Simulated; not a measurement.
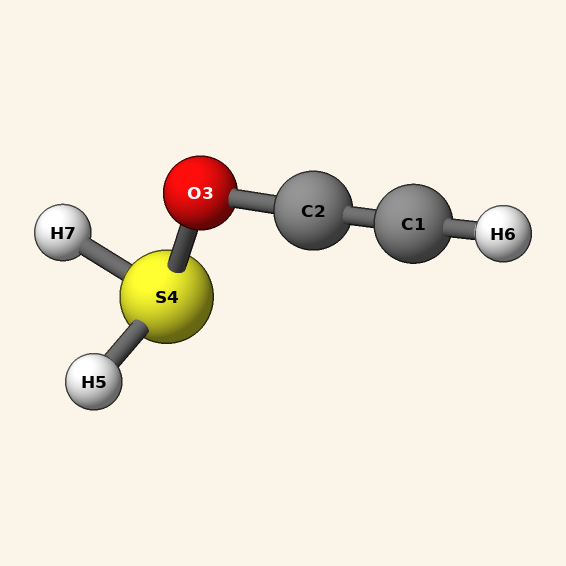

The questions are on Mulliken charges. The species has charge +1 and is a spin singlet. The geometry was computed by an optimisation with PBE0-D4/def2-TZVP. No frequency run is at hand to confirm it as a minimum. Level of theory: RKS PBE0-D4/def2-TZVP.

List the Mulliken charges.

```tsv
atom	value (e)
C1	−0.15
C2	0.14
O3	−0.17
S4	0.39
H5	0.27
H6	0.24
H7	0.28
```

Mulliken values depend strongly on the basis set and can even reverse the polarity of a bond.

Timing: the PBE0-D4/def2-TZVP run behind this (7 atoms in its input) needed 71 s on 2 threads of virtual AMD Turin. The host was shared with other jobs. The program was a development build.
